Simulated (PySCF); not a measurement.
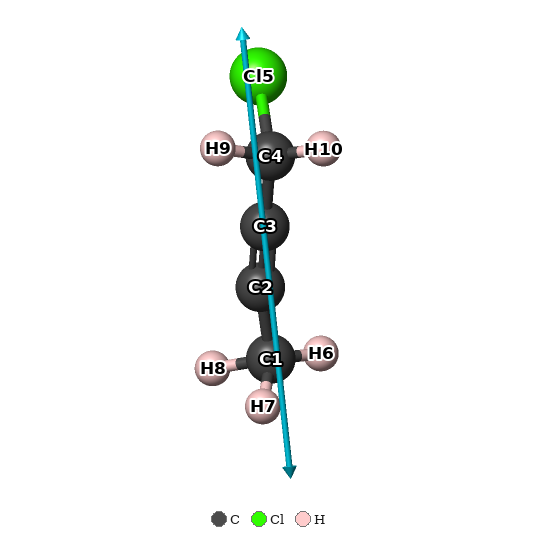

The double arrow shows the direction of the transition dipole to excited singlet state 2 (its length means nothing). Geometry: a frame of a GFN2-xTB molecular-dynamics simulation, not a minimum. Level of theory: TDDFT PBE0/def2-SVPD, vertical, gas phase, core orbitals frozen in the response (PySCF 2.14.0).

How is the transition polarised?

Answer. Close to the long direction C1···Cl5.

Give its energy, strength and character.

Answer. 6.04 eV (205 nm), oscillator strength 0.058, of mixed character, with the largest part HOMO → LUMO (weight 0.44); transition dipole 1.60 D.

The TDDFT PBE0/def2-SVPD run behind this (10 atoms in its input) took 18 s of wall time on one thread (processor not recorded).
